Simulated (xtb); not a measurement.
## C₂H₆AlFS: energy and gradient calculation

System: C₂H₆AlFS.
Method: GFN-FF (xtb 6.7.1).

The geometry was optimised with GFN2-xTB.

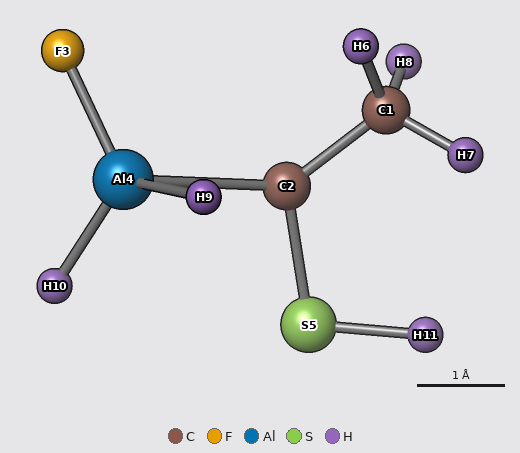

Figure 1. The structure (ball-and-stick view, seen at a tilt; atoms are numbered from 1 in the order of the input). Sticks mark near contacts. Bond lengths as drawn: Al–C 2.06 Å, Al–F 1.65 Å, Al–H 1.54 to 1.59 Å, C–C 1.47 Å, C–H 1.09 Å, C–S 1.66 Å and H–S 1.37 Å.

## Input file (mol.xyz)
```
11

C     -0.95046000    -0.91277000     0.58762000
C      0.19438000    -0.37009000    -0.15925000
F      1.81642000     1.43268000     1.75641000
Al     1.23956000     1.36246000     0.21189000
S      0.30689000    -0.61740000    -1.80121000
H     -1.19358000    -0.23757000     1.40927000
H     -1.83804000    -1.12382000    -0.01514000
H     -0.61130000    -1.84612000     1.04616000
H     -0.24435000     1.88946000    -0.00368000
H      2.23808000     1.58016000    -0.94287000
H     -0.89220000    -1.21399000    -2.06860000
```

## File xtb.inp
```
$chrg 0
$spin 0
$end
```

Run as:
```bash
xtb --gfnff -I xtb.inp --grad --parallel 1 -- mol.xyz > out.txt
```

## The program's output
```
* xtb version 6.7.1
   ID    Z sym.   atoms
    1    6 C      1, 2
    2    9 F      3
    3   13 Al     4
    4   16 S      5
    5    1 H      6-11

           -------------------------------------------------
          |                Calculation Setup                |
           -------------------------------------------------

          program call               : xtb --gfnff -I xtb.inp --grad --parallel 1 -- mol.xyz
          coordinate file            : mol.xyz
          omp threads                :                     1

molecular fragmentation (1/2 indicates fragments):
11111111122
# atoms in fragment 1/2:     9     2
 fragment masses (1/2) :      106.10        2.02
CMA distance (Bohr)    :   2.655
constraining FC (au)   :  0.0500

          ==================== Thresholds ====================
          CN  :   150.00000
          rep :   500.00000
          disp:  2500.00000
          HB1 :   250.00000
          HB2 :   450.00000

          Pauling EN used:
          Z : 1  EN :  2.20
          Z : 6  EN :  2.55
          Z : 9  EN :  3.98
          Z :13  EN :  1.61
          Z :16  EN :  2.58
          electric field strengths (au): 0.000

           -------------------------------------------------
          |           Force Field Initialization            |
           -------------------------------------------------

          distances ...
          ----------------------------------------
          generating topology and atomic info file ...
          pair mat ...
          computing topology distances matrix with Floyd-Warshall algo ...
          making topology EEQ charges ...
          #fragments for EEQ constrain: 1
          ----------------------------------------
          generating topology and atomic info file ...
          pair mat ...
          computing topology distances matrix with Floyd-Warshall algo ...
          making topology EEQ charges ...
          #fragments for EEQ constrain: 1
          rings ...
          # BATM   58
          # H in HB   3
WARNING: probably wrong pi occupation for system 1. Second attempt with Nel=Nel-1!
 at,nb,topo%hyb,Npiel:           2 C                                                                                          3           2           1
 at,nb,topo%hyb,Npiel:           5 S                                                                                          2           3           2

          eigenvalues
 #    :           1          2
 occ. :        1.995      0.005
 eps  :        -3.155      0.969

  atom   neighbors  erfCN metchar sp-hybrid imet pi  qest     coordinates
    1  C       4    3.52   0.00         3    0    0  -0.058   -1.796109   -1.724885    1.110441
    2  C       3    2.77   0.00         2    0    1  -0.008    0.367325   -0.699369   -0.300939
    3  F       1    0.98   0.00         0    0    0  -0.327    3.432536    2.707373    3.319134
    4  Al      4    3.65   0.19         3    1    0   0.216    2.342429    2.574676    0.400414
    5  S       2    2.28   0.00         3    0    1  -0.103    0.579938   -1.166717   -3.403794
    6  H       1    0.97   0.00         0    0    0   0.054   -2.255539   -0.448942    2.663134
    7  H       1    0.97   0.00         0    0    0   0.054   -3.473392   -2.123712   -0.028610
    8  H       1    0.97   0.00         0    0    0   0.054   -1.155190   -3.488661    1.976956
    9  H       1    0.95   0.01         0    0    0   0.020   -0.461755    3.570562   -0.006954
   10  H       1    0.96   0.01         0    0    0   0.020    4.229358    2.986070   -1.781766
   11  H       1    0.97   0.00         0    0    0   0.077   -1.686014   -2.294109   -3.909087

          #atoms :   11
          #bonds :   10
          #angl  :   16
          #tors  :   15
          #nmol  :   1
          #optfrag :   1
           -------------------------------------------------
          |                   G F N - F F                   |
          |          A general generic force-field          |
          |                  Version 1.0.3                  |
           -------------------------------------------------
          Number of HB bonds (bound hydrogen)     8
          Number of HB bonds (unbound hydrogen)   1
          Number of XB bonds                      0

 E+G (total)                   0 d,  0 h,  0 min,  0.000 sec
 distance/D3 list               ...        0 min,  0.000 sec (  1.071%)
 non bonded repulsion           ...        0 min,  0.000 sec (  6.725%)
 dCN                            ...        0 min,  0.000 sec (  4.328%)
 EEQ energy and q               ...        0 min,  0.000 sec ( 16.175%)
 D3                             ...        0 min,  0.000 sec ( 11.011%)
 EEQ gradient                   ...        0 min,  0.000 sec (  2.461%)
 bonds                          ...        0 min,  0.000 sec (  8.778%)
 bend and torsion               ...        0 min,  0.000 sec ( 15.459%)
 bonded ATM                     ...        0 min,  0.000 sec (  4.886%)
 HB/XB (incl list setup)        ...        0 min,  0.000 sec ( 20.784%)

         :::::::::::::::::::::::::::::::::::::::::::::::::::::
         ::                     SUMMARY                     ::
         :::::::::::::::::::::::::::::::::::::::::::::::::::::
         :: total energy              -1.184140401788 Eh    ::
         :: gradient norm              0.084099959116 Eh/a0 ::
         ::.................................................::
         :: bond energy               -1.221869942314 Eh    ::
         :: angle energy               0.007500367133 Eh    ::
         :: torsion energy             0.013011213719 Eh    ::
         :: repulsion energy           0.061929420937 Eh    ::
         :: electrostat energy        -0.039370263308 Eh    ::
         :: dispersion energy         -0.005360589819 Eh    ::
         :: HB energy                 -0.000000283987 Eh    ::
         :: XB energy                  0.000000000000 Eh    ::
         :: bonded atm energy          0.000019675851 Eh    ::
         :: external energy            0.000000000000 Eh    ::
         :: add. restraining           0.000000000000 Eh    ::
         :: total charge              -0.000000000000 e     ::
         :::::::::::::::::::::::::::::::::::::::::::::::::::::

           -------------------------------------------------
          |                Property Printout                |
           -------------------------------------------------

molecular dipole:
                 x           y           z       tot (Debye)
 q only:       -0.904      -0.327      -0.643       2.940

           -------------------------------------------------
          | TOTAL ENERGY               -1.184140401788 Eh   |
          | GRADIENT NORM               0.084099959116 Eh/α |
           -------------------------------------------------
########################################################################
[WARNING] Runtime exception occurred
-1- gfnff_setup: Could not read topology file.
########################################################################

------------------------------------------------------------------------
------------------------------------------------------------------------
 total:
 *  cpu-time:     0 d,  0 h,  0 min,  0.002 sec
 * ratio c/w:     1.000 speedup
 SCF:
 *  cpu-time:     0 d,  0 h,  0 min,  0.000 sec
 * ratio c/w:     0.995 speedup
```

## Key numbers

| quantity | value |
| --- | --- |
| outcome | converged |
| total energy | −1.184140 hartree |
| dispersion energy | −0.005361 hartree |
| largest force | 3.049 eV/Å |
| dipole moment | 2.94 D |
| hardware | 1 thread of Arm Neoverse V2, 24 GiB of memory available, shared host |
| peak memory | 0.073 GiB |
